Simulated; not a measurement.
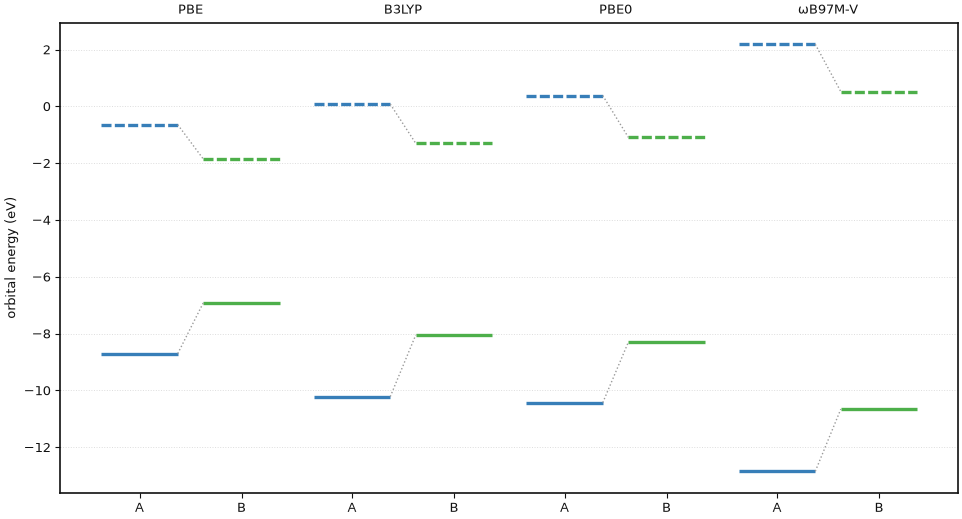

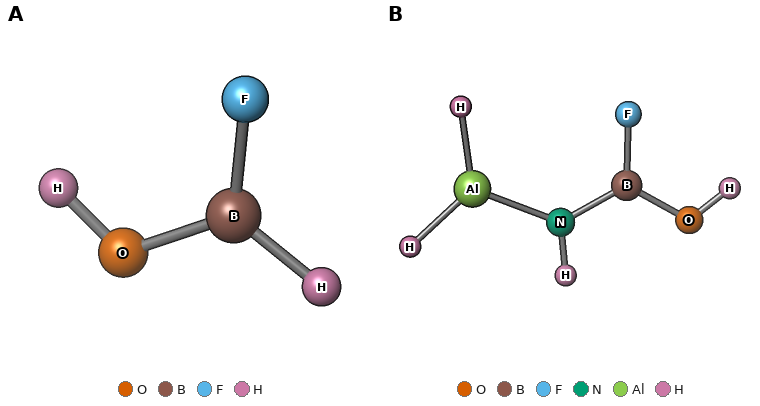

One change: A, BH₂OF (SMILES OBF), becomes B, AlBNH₄OF (SMILES OB(F)[NH][AlH2]). H on B is replaced by AlNH₃ (bound through N). HOMO (solid) and LUMO (dashed) computed in def2-TZVPP at PBE0-D4/def2-TZVP geometries, both minima by their frequencies, gas phase. Empty levels above zero depend strongly on the basis.

### What does the change do to HOMO and LUMO?

PBE: the HOMO rises by 1.79 eV, the LUMO falls by 1.21 eV, and the separation goes from 8.06 to 5.06 eV. B3LYP: the HOMO rises by 2.17 eV, the LUMO falls by 1.38 eV, and the separation goes from 10.29 to 6.74 eV. PBE0: the HOMO rises by 2.12 eV, the LUMO falls by 1.47 eV, and the separation goes from 10.81 to 7.22 eV. ωB97M-V: the HOMO rises by 2.19 eV, the LUMO falls by 1.67 eV, and the separation goes from 15.03 to 11.17 eV.

### Do the functionals agree on the effect?

They agree on the direction for both levels; the HOMO shift lies between 1.79 and 2.19 eV and the LUMO shift between −1.67 and −1.21 eV, while the separations themselves differ by up to 7.0 eV between functionals.

Known limits of this run: one conformer of each flexible molecule.
